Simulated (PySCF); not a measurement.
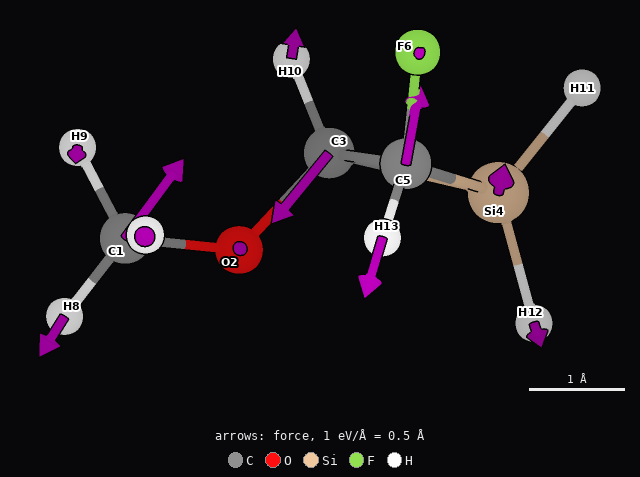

Starting geometry of C3H7FOSi with the computed forces as purple arrows. The picture is a ball-and-stick view, seen from a free direction.

The start comes from GFN2-xTB. Its atoms were then displaced at random by about 0.01 Å.

All numbers below come from PBE0-D3(BJ)/def2-SVP geometry optimisation, gas phase (PySCF). 

**Is this structure relaxed? If not, where do the atoms go?**

It isn't relaxed: the largest force vector, on a C atom, is 2.29 eV/Å. The final displacements have little in common with the starting forces (cosine between the two patterns 0.12). An H atom moves most after the best rigid fit: 0.31 Å. Largest moves by element: H 0.31 Å, F 0.21 Å, C 0.14 Å, O 0.09 Å, Si 0.07 Å. Some distances before and after: C–H 1.061 → 1.101 Å, C–O 1.413 → 1.380 Å, H–Si 1.451 → 1.484 Å, C–Si 1.854 → 1.879 Å. Among the angles between lasting bonds that change: Si–C–H 121.6° → 109.3°, Si–C–H 122.6° → 112.6°, O–C–Si 117.1° → 126.5°. The energy falls by 17.7 kJ/mol in 10 geometry steps.

The PBE0-D3(BJ)/def2-SVP geometry optimisation behind this (13 atoms in its input) took 1.7 min of wall time on one thread of Arm Neoverse N1, with a peak memory of 0.49 GiB. The host was shared, so the time is rough.
